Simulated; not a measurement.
# MgCdS2: further runs on a relaxed guess, part 4 of 4

The task, for MgCdS2: see whether it has a gap, which orbitals make up the states near it and how charge is shared, tighten the relaxation, compute its phonons and get its elastic tensor.

DFT PBE, scalar-relativistic, plane waves, PAW. Earlier steps stand in the parts before.

## Step 8: Strained cells: the elastic tensor

Input file input.yaml:

```yaml
crystal:
  lattice:
    - [4.1228599432, 0.0, 0.0]
    - [-2.0614299716, 3.570501447, 0.0]
    - [0.0, 0.0, 6.672526396]
  atoms:
    - { symbol: Mg, position: [0.6666666667, 0.3333333333, 0.4956032784] }
    - { symbol: Cd, position: [0.3333333333, 0.6666666667, 0.0018947405] }
    - { symbol: S, position: [0.3333333333, 0.6666666667, 0.3864036504] }
    - { symbol: S, position: [0.6666666667, 0.3333333333, 0.8660983306] }
basis:
  ecutwfc: 420
kpoints:
  mp_grid: { grid: [12, 12, 4] }
hamiltonian:
  xc: pbe
scf:
  occupations: { method: fixed }
output:
  forces: true
  stress: true
  eigenvalues: true
  polarization: {}
elastic:
  mode: relaxed_ion
  stencil: two_point
```

Started as:

```
> dft run input.yaml --threads 1 --pin off --max-ram 2560MiB --backend cpu --events-out ev --progress --plain --runs-dir out
```

The program printed:

```text
Warning: RAYON_NUM_THREADS=1 ignored (pool sized by the plan → 1); use --threads N
Engine: dft, x86_64-unknown-linux-gnu
Pseudopotentials: kind: paw
Pseudopotential: Mg, paw, valence charge 10, recommended cutoff 420 eV (normal), Mg.paw
Pseudopotential: Cd, paw, valence charge 20, recommended cutoff 420 eV (normal), Cd.paw
Pseudopotential: S, paw, valence charge 6, recommended cutoff 420 eV (normal), S.paw
Functional definition: PBE
  parameter kappa = 0.804
  parameter beta = 0.06672455060314922
  exchange = pbe_x(kappa = kappa, mu = beta*pi^2/3)
  correlation = pbe_c(beta = beta)
Crystal: 4 atoms, lattice volume = 98.224 Å³
Basis set: ecut = 420 eV, 1907 PW (Γ), exchange–correlation on 60×60×90 points (8 copies of the dense FFT grid, shifted against one another)
Bands: 26, of which v1, the nominal top of the filled ones, is band 21 counted from 1 (20 counted from 0)
Symmetry: 6 space group operations
Space group: P3m1 (ITA 156), of the structure as read, at distance tolerance 4.6e-5 Å
k-points: 69 of 576 (time reversal used)
Non-local potential: Mg, projectors of the file, l = 0: 3, l = 1: 2, l = 2: 1
Non-local potential: Cd, projectors of the file, l = 0: 3, l = 1: 2, l = 2: 2, l = 3: 1
Non-local potential: S, projectors of the file, l = 0: 2, l = 1: 2, l = 2: 2
PAW form: soft (Blöchl's): semilocal exchange-correlation on the pseudo side does not see the compensation charge
PAW one-centre angular grid: Mg, 110 points (default); XC on 64 Gauss nodes
PAW one-centre angular grid: Cd, 590 points (default); XC on 64 Gauss nodes
PAW one-centre angular grid: S, 110 points (default); XC on 64 Gauss nodes
Initial density: superposition of atomic densities (neutral atoms: chi_scale 0, normalization atom), corrected by the library's trained network
Initial wavefunctions: pseudopotential atomic-orbital guess
Functional: x = pbe(κ = 0.804, μ = 0.2195149727645171), c = pbe(β = 0.06672455060314922)
SCF iter   1: F=—  HF=-11986.544976 eV  |F-HF|=—  |Δ(HF+E_count)|=         —  Δρ=7.78e-4  dr2=2.03e-3  ethr=1.77e-3  ⟨swp⟩=5.0  Hψ=6567  notcnv=0  defer=203
preconditioner: auto → Resta (q_TF=auto, 2.368 Å⁻¹)  ε∞=4.1  [insulator: Δε(μ)=1.893 eV  Ē_g=10.893 eV  n_scr=22 (ndim 8)  ℏωp=19.1 eV  f_vac=0.089  ε∞_Penn≈4.1]
SCF iter   2: F=—  HF=-11986.545602 eV  |F-HF|=—  |Δ(HF+E_count)|=   6.26e-4  Δρ=4.04e-4  dr2=5.27e-4  ethr=4.84e-6  ⟨swp⟩=2.0  Hψ=3381  notcnv=0  defer=207
SCF iter   3: F=—  HF=-11986.545533 eV  |F-HF|=—  |Δ(HF+E_count)|=   6.95e-5  Δρ=1.86e-4  dr2=8.06e-5  ethr=1.26e-6  ⟨swp⟩=2.6  Hψ=2687  notcnv=0  defer=207
SCF iter   4: F=—  HF=-11986.545501 eV  |F-HF|=—  |Δ(HF+E_count)|=   3.11e-5  Δρ=7.43e-5  dr2=1.29e-5  ethr=1.92e-7  ⟨swp⟩=2.1  Hψ=2687  notcnv=0  defer=146
SCF iter   5: F=—  HF=-11986.545499 eV  |F-HF|=—  |Δ(HF+E_count)|=   1.98e-6  Δρ=2.77e-5  dr2=1.07e-6  ethr=3.07e-8  ⟨swp⟩=2.1  Hψ=2516  notcnv=0  defer=72
SCF iter   6: F=—  HF=-11986.545490 eV  |F-HF|=—  |Δ(HF+E_count)|=   9.41e-6  Δρ=1.09e-5  dr2=1.45e-7  ethr=2.54e-9  ⟨swp⟩=2.0  Hψ=2556  notcnv=0  defer=70
SCF iter   7: F=—  HF=-11986.545490 eV  |F-HF|=—  |Δ(HF+E_count)|=   1.72e-7  Δρ=2.64e-6  dr2=1.06e-8  ethr=3.46e-10  ⟨swp⟩=2.0  Hψ=2620  notcnv=0  defer=70
SCF iter   8: F=—  HF=-11986.545490 eV  |F-HF|=—  |Δ(HF+E_count)|=   2.21e-8  Δρ=6.71e-7  dr2=4.49e-10  ethr=2.53e-11  ⟨swp⟩=2.0  Hψ=2619  notcnv=0  defer=70
SCF iter   9: F=—  HF=-11986.545490 eV  |F-HF|=—  |Δ(HF+E_count)|=  7.55e-10  Δρ=2.18e-7  dr2=4.33e-11  ethr=1.07e-12  ⟨swp⟩=2.0  Hψ=3105  notcnv=0  defer=70
SCF iter  10: F=—  HF=-11986.545490 eV  |F-HF|=—  |Δ(HF+E_count)|=  4.55e-11  Δρ=6.65e-8  dr2=5.84e-12  ethr=1.03e-13 (applied; sched 1.00e-12)  ⟨swp⟩=2.0  Hψ=3098  notcnv=0  defer=70
SCF iter  11: F=—  HF=-11986.545490 eV  |F-HF|=—  |Δ(HF+E_count)|=  1.09e-11  Δρ=2.73e-8  dr2=1.30e-12  ethr=1.39e-14 (applied; sched 1.00e-12)  ⟨swp⟩=2.0  Hψ=2622  notcnv=0  defer=70
SCF iter  12: F=-11986.545490 eV  HF=-11986.545490 eV  |F-HF|=3.64e-12  |Δ(HF+E_count)|=    0.00e0  Δρ=7.98e-9  dr2=8.40e-14  ethr=1.00e-12  ⟨swp⟩=8.2  Hψ=10470  notcnv=0
SCF 1 converged in 12 iterations: F = -11986.545490 eV  dr2 = 8.40e-14
relax step   1: F+E_penalty+E_count = -11986.54549022 eV  Δ(F+E_penalty+E_count) = +0.000e0 eV  max|allowed force component| = 9.159e-4 eV/Å  Δτ_max = 0.0000 Å  (12 SCF iters, accepted)
[... from here on, the SCF cycles and remarks between the steps are left out ...]
relax step   2: F+E_penalty+E_count = -11986.54549035 eV  Δ(F+E_penalty+E_count) = -1.304e-7 eV  max|allowed force component| = 5.197e-4 eV/Å  Δτ_max = 0.0001 Å  (10 SCF iters, accepted)
relax step   3: F+E_penalty+E_count = -11986.54549038 eV  Δ(F+E_penalty+E_count) = -3.001e-8 eV  max|allowed force component| = 2.570e-4 eV/Å  Δτ_max = 0.0001 Å  (7 SCF iters, accepted)
relax step   4: F+E_penalty+E_count = -11986.54549039 eV  Δ(F+E_penalty+E_count) = -7.025e-9 eV  max|allowed force component| = 1.331e-5 eV/Å  Δτ_max = 0.0000 Å  (7 SCF iters, accepted)
relax step   1: F+E_penalty+E_count = -11986.54535984 eV  Δ(F+E_penalty+E_count) = +0.000e0 eV  max|allowed force component| = 1.228e-2 eV/Å  Δτ_max = 0.0000 Å  (11 SCF iters, accepted)
relax step   2: F+E_penalty+E_count = -11986.54538829 eV  Δ(F+E_penalty+E_count) = -2.845e-5 eV  max|allowed force component| = 4.331e-3 eV/Å  Δτ_max = 0.0018 Å  (9 SCF iters, accepted)
relax step   3: F+E_penalty+E_count = -11986.54539305 eV  Δ(F+E_penalty+E_count) = -4.767e-6 eV  max|allowed force component| = 7.597e-4 eV/Å  Δτ_max = 0.0007 Å  (9 SCF iters, accepted)
relax step   4: F+E_penalty+E_count = -11986.54539315 eV  Δ(F+E_penalty+E_count) = -9.894e-8 eV  max|allowed force component| = 2.423e-4 eV/Å  Δτ_max = 0.0002 Å  (9 SCF iters, accepted)
relax step   5: F+E_penalty+E_count = -11986.54539316 eV  Δ(F+E_penalty+E_count) = -1.230e-8 eV  max|allowed force component| = 9.560e-6 eV/Å  Δτ_max = 0.0001 Å  (8 SCF iters, accepted)
relax step   1: F+E_penalty+E_count = -11986.54535824 eV  Δ(F+E_penalty+E_count) = +0.000e0 eV  max|allowed force component| = 1.202e-2 eV/Å  Δτ_max = 0.0000 Å  (12 SCF iters, accepted)
relax step   2: F+E_penalty+E_count = -11986.54538594 eV  Δ(F+E_penalty+E_count) = -2.770e-5 eV  max|allowed force component| = 4.218e-3 eV/Å  Δτ_max = 0.0018 Å  (9 SCF iters, accepted)
relax step   3: F+E_penalty+E_count = -11986.54539053 eV  Δ(F+E_penalty+E_count) = -4.585e-6 eV  max|allowed force component| = 7.472e-4 eV/Å  Δτ_max = 0.0007 Å  (9 SCF iters, accepted)
relax step   4: F+E_penalty+E_count = -11986.54539063 eV  Δ(F+E_penalty+E_count) = -1.015e-7 eV  max|allowed force component| = 2.312e-4 eV/Å  Δτ_max = 0.0002 Å  (8 SCF iters, accepted)
relax step   5: F+E_penalty+E_count = -11986.54539064 eV  Δ(F+E_penalty+E_count) = -1.200e-8 eV  max|allowed force component| = 6.656e-6 eV/Å  Δτ_max = 0.0001 Å  (7 SCF iters, accepted)
relax step   1: F+E_penalty+E_count = -11986.54535247 eV  Δ(F+E_penalty+E_count) = +0.000e0 eV  max|allowed force component| = 1.557e-2 eV/Å  Δτ_max = 0.0000 Å  (11 SCF iters, accepted)
relax step   2: F+E_penalty+E_count = -11986.54538283 eV  Δ(F+E_penalty+E_count) = -3.036e-5 eV  max|allowed force component| = 7.711e-3 eV/Å  Δτ_max = 0.0012 Å  (9 SCF iters, accepted)
relax step   3: F+E_penalty+E_count = -11986.54538862 eV  Δ(F+E_penalty+E_count) = -5.787e-6 eV  max|allowed force component| = 5.266e-3 eV/Å  Δτ_max = 0.0013 Å  (9 SCF iters, accepted)
relax step   4: F+E_penalty+E_count = -11986.54539104 eV  Δ(F+E_penalty+E_count) = -2.424e-6 eV  max|allowed force component| = 4.961e-5 eV/Å  Δτ_max = 0.0005 Å  (9 SCF iters, accepted)
relax step   1: F+E_penalty+E_count = -11986.54533869 eV  Δ(F+E_penalty+E_count) = +0.000e0 eV  max|allowed force component| = 1.502e-2 eV/Å  Δτ_max = 0.0000 Å  (12 SCF iters, accepted)
relax step   2: F+E_penalty+E_count = -11986.54536763 eV  Δ(F+E_penalty+E_count) = -2.895e-5 eV  max|allowed force component| = 7.450e-3 eV/Å  Δτ_max = 0.0012 Å  (9 SCF iters, accepted)
relax step   3: F+E_penalty+E_count = -11986.54537287 eV  Δ(F+E_penalty+E_count) = -5.232e-6 eV  max|allowed force component| = 5.403e-3 eV/Å  Δτ_max = 0.0013 Å  (9 SCF iters, accepted)
relax step   4: F+E_penalty+E_count = -11986.54537541 eV  Δ(F+E_penalty+E_count) = -2.548e-6 eV  max|allowed force component| = 9.441e-5 eV/Å  Δτ_max = 0.0005 Å  (9 SCF iters, accepted)
relax step   5: F+E_penalty+E_count = -11986.54537541 eV  Δ(F+E_penalty+E_count) = -2.328e-10 eV  max|allowed force component| = 6.676e-5 eV/Å  Δτ_max = 0.0000 Å  (10 SCF iters, accepted)
relax step   6: F+E_penalty+E_count = -11986.54537542 eV  Δ(F+E_penalty+E_count) = -4.457e-10 eV  max|allowed force component| = 3.823e-7 eV/Å  Δτ_max = 0.0000 Å  (10 SCF iters, accepted)
relax step   1: F+E_penalty+E_count = -11986.54546082 eV  Δ(F+E_penalty+E_count) = +0.000e0 eV  max|allowed force component| = 7.655e-3 eV/Å  Δτ_max = 0.0000 Å  (10 SCF iters, accepted)
relax step   2: F+E_penalty+E_count = -11986.54546816 eV  Δ(F+E_penalty+E_count) = -7.341e-6 eV  max|allowed force component| = 2.782e-3 eV/Å  Δτ_max = 0.0005 Å  (9 SCF iters, accepted)
relax step   3: F+E_penalty+E_count = -11986.54546974 eV  Δ(F+E_penalty+E_count) = -1.572e-6 eV  max|allowed force component| = 7.576e-5 eV/Å  Δτ_max = 0.0004 Å  (9 SCF iters, accepted)
relax step   4: F+E_penalty+E_count = -11986.54546974 eV  Δ(F+E_penalty+E_count) = -7.531e-10 eV  max|allowed force component| = 6.890e-6 eV/Å  Δτ_max = 0.0000 Å  (9 SCF iters, accepted)
relax step   1: F+E_penalty+E_count = -11986.54546081 eV  Δ(F+E_penalty+E_count) = +0.000e0 eV  max|allowed force component| = 7.725e-3 eV/Å  Δτ_max = 0.0000 Å  (10 SCF iters, accepted)
relax step   2: F+E_penalty+E_count = -11986.54546818 eV  Δ(F+E_penalty+E_count) = -7.369e-6 eV  max|allowed force component| = 2.784e-3 eV/Å  Δτ_max = 0.0005 Å  (9 SCF iters, accepted)
relax step   3: F+E_penalty+E_count = -11986.54546975 eV  Δ(F+E_penalty+E_count) = -1.570e-6 eV  max|allowed force component| = 8.035e-5 eV/Å  Δτ_max = 0.0004 Å  (9 SCF iters, accepted)
relax step   4: F+E_penalty+E_count = -11986.54546975 eV  Δ(F+E_penalty+E_count) = -9.077e-10 eV  max|allowed force component| = 7.105e-6 eV/Å  Δτ_max = 0.0000 Å  (9 SCF iters, accepted)
iter 1 solved again at ethr=1.65e-11 eV; its pass at ethr=3.10e-3 eV (dr2=6.91e-9 eV) is discarded
SCF iter   1: F=—  HF=-11986.545498 eV  |F-HF|=—  |Δ(HF+E_count)|=         —  Δρ=3.62e-6  dr2=8.28e-9  ethr=1.65e-11  ⟨swp⟩=2.0  Hψ=18274  notcnv=0  defer=164
SCF iter   2: F=—  HF=-11986.545470 eV  |F-HF|=—  |Δ(HF+E_count)|=   2.84e-5  Δρ=1.70e-6  dr2=2.16e-9  ethr=1.65e-11  ⟨swp⟩=3.0  Hψ=10064  notcnv=0  defer=164
SCF iter   3: F=—  HF=-11986.545470 eV  |F-HF|=—  |Δ(HF+E_count)|=  3.51e-10  Δρ=1.13e-6  dr2=8.50e-10  ethr=5.15e-12  ⟨swp⟩=1.2  Hψ=4125  notcnv=0  defer=164
SCF iter   4: F=—  HF=-11986.545470 eV  |F-HF|=—  |Δ(HF+E_count)|=  2.82e-10  Δρ=7.11e-7  dr2=3.11e-10  ethr=2.02e-12  ⟨swp⟩=1.2  Hψ=4127  notcnv=0  defer=164
SCF iter   5: F=—  HF=-11986.545470 eV  |F-HF|=—  |Δ(HF+E_count)|=  1.22e-10  Δρ=4.79e-7  dr2=1.43e-10  ethr=7.40e-13 (applied; sched 1.00e-12)  ⟨swp⟩=1.0  Hψ=4101  notcnv=0  defer=164
SCF iter   6: F=—  HF=-11986.545470 eV  |F-HF|=—  |Δ(HF+E_count)|=  2.91e-11  Δρ=4.18e-7  dr2=1.10e-10  ethr=3.40e-13 (applied; sched 1.00e-12)  ⟨swp⟩=1.0  Hψ=4100  notcnv=0  defer=164
SCF iter   7: F=—  HF=-11986.545470 eV  |F-HF|=—  |Δ(HF+E_count)|=  3.64e-11  Δρ=3.15e-7  dr2=6.27e-11  ethr=2.61e-13 (applied; sched 1.00e-12)  ⟨swp⟩=1.0  Hψ=4100  notcnv=0  defer=164
SCF iter   8: F=—  HF=-11986.545470 eV  |F-HF|=—  |Δ(HF+E_count)|=  1.46e-11  Δρ=2.40e-7  dr2=3.66e-11  ethr=1.49e-13 (applied; sched 1.00e-12)  ⟨swp⟩=1.0  Hψ=4100  notcnv=0  defer=164
SCF iter   9: F=—  HF=-11986.545470 eV  |F-HF|=—  |Δ(HF+E_count)|=  2.00e-11  Δρ=1.29e-7  dr2=1.06e-11  ethr=8.72e-14 (applied; sched 1.00e-12)  ⟨swp⟩=1.7  Hψ=4318  notcnv=0  defer=164
SCF iter  10: F=-11986.545470 eV  HF=-11986.545470 eV  |F-HF|=1.82e-12  |Δ(HF+E_count)|=  7.28e-12  Δρ=2.30e-9  dr2=5.36e-15  ethr=1.00e-12  ⟨swp⟩=3.8  Hψ=18654  notcnv=0
SCF 39 converged in 10 iterations: F = -11986.545470 eV  dr2 = 5.36e-15
NSCF: frozen V_eff on 166 k-points
NSCF: frozen V_eff on 71 k-points
SCF converged after 10 iterations
Free energy (F): -11986.545490 eV
Harris-Foulkes:  -11986.545490 eV  (|F-HF|=3.64e-12)
Internal energy: -11986.545490 eV  (E = F + TS)
E sigma→0 (E₀):  -11986.545490 eV
Fermi energy:    4.914197 eV
--- Per-component energies (eV) ---
  E_band       = -902.454026
  E_kinetic    = 794.616276
  E_local      = -6222.833107  (includes V_loc(G=0)·N_el)
  E_nonlocal   = 185.723727
  E_hartree    = 2676.563936
  E_xc         = -400.360799
  E_vxc        = -434.363550  (∫ρ·V_xc dr)
  E_paw        = -5576.771795  (= ΣΔE_a)
  E_vpaw       = -578.725257  (= ΣTr[D̂ρ^β])
  E_aug_tail   = 0.000014  (compensation charges beyond the density's cutoff)
  E_ewald      = -3443.483741
  E_smearing   = -0.000000  (= −TS)
  E_closure    = 0.000000  (closes the sum)
  Σ components = -11986.545490   (vs F -11986.545490, Δ=0.00e0)
--- Forces (eV/Å), atoms counted from 1 ---
  atom   1  Mg     0.00000000     0.00000000     0.00000802
  atom   2  Cd    -0.00000000    -0.00000000    -0.00001184
  atom   3  S     -0.00000000    -0.00000000    -0.00000100
  atom   4  S      0.00000000     0.00000000     0.00001050
  max |Σ_I F_I| component: 5.68e-6 eV/Å
--- Stress (GPa, compression-positive) ---
       -0.000993       0.000000       0.000000
        0.000000      -0.000993       0.000000
        0.000000       0.000000      -0.005345
  P = ⅓ Tr σ = -0.0024 GPa (-0.024 kbar)
--- Band table (eV; the first three rows and the last of 69) ---
  k-point 0: bands = ["-96.1107", "-69.5978", "-57.1845", "-57.1845", "-57.1800", "-36.3576", "-36.3500", "-36.3500", "-6.9562", "-6.4045", "-2.4141", "-2.4141", "-2.0814", "-2.0473", "-2.0473", "1.1087", "3.9590", "3.9590", "4.7173", "4.9142", "4.9142", "6.8344", "8.6608", "11.7606", "11.7606", "12.0113"]
[... 3 lines left out ...]
--- Elastic constants: 3 strain directions × 2 members + reference (group order 6) ---
  dense FFT box of the reference and of every strained cell: 30×30×45
  strains applied: 11, 33, 23; error gains: componentwise 1.00 (the most a stress slope's error grows in a printed constant), spectral 1.41 (1 for all six strains in a standard setting)
  reference relaxed by the batch: 4 steps; max|allowed force component| 9.16e-4 eV/Å at the deck's positions, 1.33e-5 at the last accepted step, 1.33e-5 by the solve of record
  largest displacement 1.0e-4 Å; the constants are those of the deck's cell at these positions:
  atoms:
    - { symbol: Mg, position: [0.6666666666666666, 0.3333333333333333, 0.4955877752652384] }
    - { symbol: Cd, position: [0.33333333333333337, 0.6666666666666667, 0.0018817555488220908] }
    - { symbol: S, position: [0.33333333333333337, 0.6666666666666667, 0.3864193685449332] }
    - { symbol: S, position: [0.6666666666666666, 0.3333333333333333, 0.8661111005410063] }
  C = ∂σ_k/∂η_j (tension-positive GPa; Voigt order 11 22 33 23 13 12):
        80.025     44.700     37.678     -0.163     -0.000      0.000
        44.700     80.025     37.678      0.163      0.000      0.000
        37.678     37.678     86.054     -0.000      0.000     -0.000
        -0.163      0.163     -0.000     16.178     -0.000      0.000
         0.000      0.000      0.000      0.000     16.178     -0.163
         0.000     -0.000      0.000      0.000     -0.163     17.662
  reference stress σ⁰ (GPa):      0.001      0.001      0.005     -0.000     -0.000     -0.000
  C* (energy form; C + prestress term) asymmetry max|C*_kj − C*_jk| = 4.259e-3 GPa — a small one proves nothing (zero by symmetry where the batch's group is 432, −43m or m−3m); a large one is finite-difference/SCF noise where every solve meets its electron count
  moduli (Voigt/Reuss/Hill, GPa): K = 54.02/54.02/54.02   G = 18.41/17.99/18.20   E = 49.08   ν = 0.349
  mechanically stable: yes (min eigenvalue of sym C = 16.16 GPa)
  e, the proper piezoelectric tensor (elastic.mode: relaxed_ion; C/m²; rows x y z; Voigt order 11 22 33 23 13 12):
       0.00000    0.00000    0.00000    0.00000   -0.14686   -0.03555
      -0.03555    0.03555   -0.00000   -0.14686    0.00000    0.00000
      -0.19792   -0.19792    0.41367   -0.00000    0.00000    0.00000
  ±, each entry's uncertainty from the finite density of the strings (C/m²), an estimate: the size of the correction for it that the entry includes:
       0.00000    0.00000    0.00000    0.00000    0.00092    0.00066
       0.00066    0.00066    0.00000    0.00092    0.00000    0.00000
       0.00361    0.00361    0.00211    0.00000    0.00000    0.00000
  the group's symmetry takes up to 2.3e-6 C/m² out of the measured responses: error of the strings' finite density and of the mesh across them, as far as it breaks the symmetry (raise kpoints.mp_grid and any string_points); the largest step of a string from the reference is 0.011 rad
  strain η (Voigt 11):  stress-route row diagonal C_11 = 80.03 GPa, energy-path curvature d²(F+E_count+ΔE)/dδ²/Ω₀ = 80.03 GPa
         δ    σ_11 (GPa)             F (eV)   n_scf  n_hpsi   n_pw
    -2.000e-3      -0.1595      -11986.5453932      10   77399   1932   relax 5 steps, max|allowed force component| 9.56e-6 eV/Å
     2.000e-3       0.1606      -11986.5453906      10   77820   1947   relax 5 steps, max|allowed force component| 6.66e-6 eV/Å
  strain η (Voigt 33):  stress-route row diagonal C_33 = 86.05 GPa, energy-path curvature d²(F+E_count+ΔE)/dδ²/Ω₀ = 86.08 GPa
         δ    σ_33 (GPa)             F (eV)   n_scf  n_hpsi   n_pw
    -2.000e-3      -0.1669      -11986.5453910      10   32604   1932   relax 4 steps, max|allowed force component| 4.96e-5 eV/Å
     2.000e-3       0.1773      -11986.5453754      10   32677   1947   relax 6 steps, max|allowed force component| 3.82e-7 eV/Å
  strain η (Voigt 23):  stress-route row diagonal C_44 = 16.18 GPa, energy-path curvature d²(F+E_count+ΔE)/dδ²/Ω₀ = 16.18 GPa
         δ    σ_23 (GPa)             F (eV)   n_scf  n_hpsi   n_pw
    -2.000e-3      -0.0324      -11986.5454697      10   77494   1939   relax 4 steps, max|allowed force component| 6.89e-6 eV/Å
     2.000e-3       0.0323      -11986.5454698      10   77493   1939   relax 4 steps, max|allowed force component| 7.10e-6 eV/Å
--- Formal polarisation (Berry phase): one branch of a lattice of values; only differences between neighbouring runs are physical ---
  axis  mesh            electronic          ionic      p = total  spread (rad)  least overlap  resolved gap  δp at fixed H ≤   (phases in cycles; p mod 2; gap in eV; gap and δp judge the states as solved, not the mesh's step, its correction or the SCF's stop)
  b1    12×12×4         0.66666667    19.33333333    20.00000000      0.084827         0.9343        1.9202           5.9e-6
  b2    12×12×4        -0.66666667    22.66666667    22.00000000      0.084827         0.9343        1.9202           5.9e-6
  b3    12×12×4        -0.02062946    12.50869568    12.48806622      0.103829         0.8938        1.9202           3.8e-6
  quantum along a1:   0.08394802 e/Å² =   134.499564 µC/cm²
  quantum along a2:   0.08394802 e/Å² =   134.499564 µC/cm²
  quantum along a3:   0.13586331 e/Å² =   217.677025 µC/cm²
  P = (  0.37776611,   0.79971234,   0.84833502) e/Å² = (  605.248037,  1281.280428,  1359.182554) µC/cm²  (mod the quanta)
```

It took 5.8 min on 1 thread of AMD EPYC 9R45 (Zen 5), shared host; peak memory 0.89 GiB.

What follows for a polycrystal (Hill averages; density 3.395 g/cm³):

| quantity | value |
| --- | --- |
| bulk modulus B | 54.0 GPa |
| shear modulus G | 18.2 GPa |
| B/G | 2.97 |
| universal anisotropy index | 0.12 |
| sound speeds v_l, v_t | 4802, 2315 m/s |
| Debye temperature Θ | 267 K |

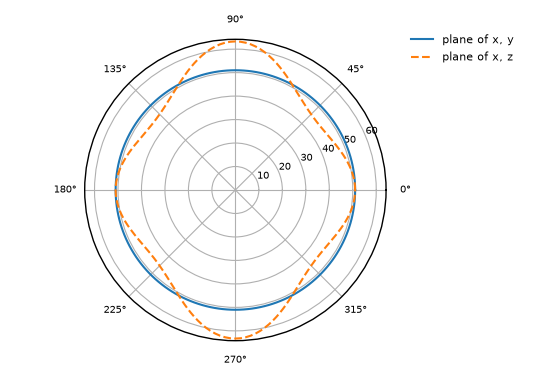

Young's modulus (GPa, as the radius) by direction in planes through the Cartesian axes; the angle runs from the first direction named to the second, and planes that repeat another are left out.

Proper relaxed-ion piezoelectric tensor e (C/m²; columns xx yy zz yz xz xy; signs follow the cell's orientation):

```
x    0.000  0.000  0.000  0.000 -0.147 -0.035
y   -0.035  0.035  0.000 -0.147  0.000  0.000
z   -0.198 -0.198  0.414  0.000  0.000  0.000
```

Strain coefficients d = e·C⁻¹ (pC/N):

```
x    0.0  0.0  0.0  0.0 -9.1 -2.1
y   -1.0  1.0  0.0 -9.1  0.0  0.0
z   -4.1 -4.1  8.4  0.0  0.0  0.0
```

## Step 9: Results

The summary covers parts 1 to 4.

| quantity | value |
| --- | --- |
| gap | 1.92 eV, direct on the path |
| Bader charges | Mg +1.64, Cd +0.85, S -1.43 to -1.05 e |
| highest frequency on the q mesh (Γ without the LO field) | 314 cm⁻¹ |
| zero-point energy | 37.0 meV/atom |
| S and C_V at 300 K | 3.89 and 2.74 k_B/atom |
| C11, C12, C44 (relaxed-ion) | 80, 45, 16 GPa |
| C33, C13, C66 (relaxed-ion) | 86, 38, 18 GPa |
| B, G, E (Hill) (relaxed-ion) | 54, 18, 49 GPa |
| Poisson ratio (relaxed-ion) | 0.35 |
| Debye temperature | 267 K |
| largest piezoelectric component e, in size (relaxed-ion) | 0.41 C/m² |

It has a gap of 1.92 eV, with the valence top at Γ and the conduction bottom at Γ on the path. Of the projected weight, the top eV of the valence band is S 3p (95 %), and the lowest eV of the conduction band Cd 5s (45 %) and S 3s (21 %). Bader charges reach 1.6 e, yet ELF peaks on the S–Mg line (0.92): the bond is polar, with a covalent part. No mode on the 2×2×1 mesh is imaginary. The q mesh is coarse, so values between its points are rough. At 300 K the heat capacity has reached 91 % of the Dulong–Petit value, so most modes are already excited. It is stable against strain: the least eigenvalue of C is 16 GPa. By Pugh's rule of thumb B/G = 2.97 (over 1.75) points to a ductile solid (a rule drawn from metals; insulators like this are brittle in practice); Young's modulus ranges from about 45 to 63 GPa with direction. Lacking a centre of inversion, it is piezoelectric, with |d| up to 9.1 pC/N.
